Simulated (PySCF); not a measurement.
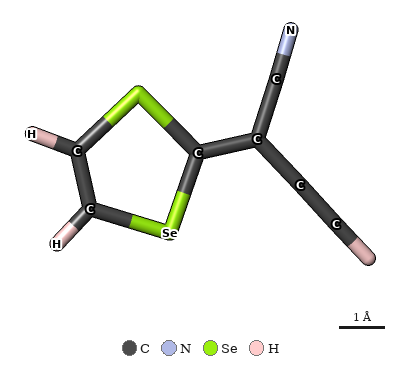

C7H3NSe2, before the relaxation. A stick model, seen face on.

The start comes from GFN2-xTB.

Computed with PBE0-D3(BJ)/def2-SVP geometry optimisation, gas phase in PySCF 2.14.0, density-fitted response routines.

```xyz
13

C    -3.0530   -1.3654   -0.4451
C    -2.2495   -0.4785   -0.3288
C    -1.2862    0.5420   -0.1895
C    -1.7100    1.8815   -0.2608
N    -2.0272    2.9844   -0.3171
C     0.0343    0.2512    0.0079
Se    0.6519   -1.5397    0.1035
C     2.4311   -0.9859    0.3572
C     2.7236    0.3136    0.3978
Se    1.3584    1.5940    0.2021
H    -3.7679   -2.1259   -0.5461
H     3.1679   -1.7662    0.4606
H     3.7221    0.6954    0.5407
```

> What does the optimiser find from here?

After 4 geometry steps the energy has fallen by 6.50 kJ/mol. The largest force component goes from 1.6 to 0.019 eV/Å. H11 moves most after the best rigid fit: 0.067 Å. By element the largest moves are H 0.067 Å, N 0.061 Å, C 0.034 Å, Se 0.029 Å. Among the contacts that change: C1–H11 1.049 → 1.074 Å, C3–C4 1.407 → 1.425 Å, C6–Se10 1.896 → 1.878 Å, C8–H12 1.078 → 1.092 Å.

The structure at the end:

```xyz
13

C    -3.0562   -1.3936   -0.4461
C    -2.2615   -0.4821   -0.3302
C    -1.2994    0.5526   -0.1915
C    -1.7111    1.9152   -0.2596
N    -2.0022    3.0389   -0.3083
C     0.0320    0.2602    0.0073
Se    0.6425   -1.5119    0.1034
C     2.4268   -0.9907    0.3575
C     2.7276    0.3138    0.3958
Se    1.3568    1.5780    0.1956
H    -3.7665   -2.1930   -0.5494
H     3.1674   -1.7859    0.4674
H     3.7394    0.6991    0.5402
```

After the run, drawn alike:

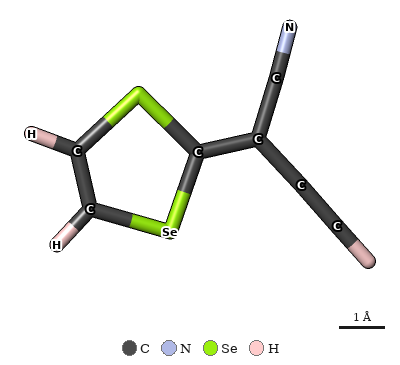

Cost: the PBE0-D3(BJ)/def2-SVP geometry optimisation behind this (13 atoms in its input) took 2.7 min of wall time on one thread (processor not recorded).
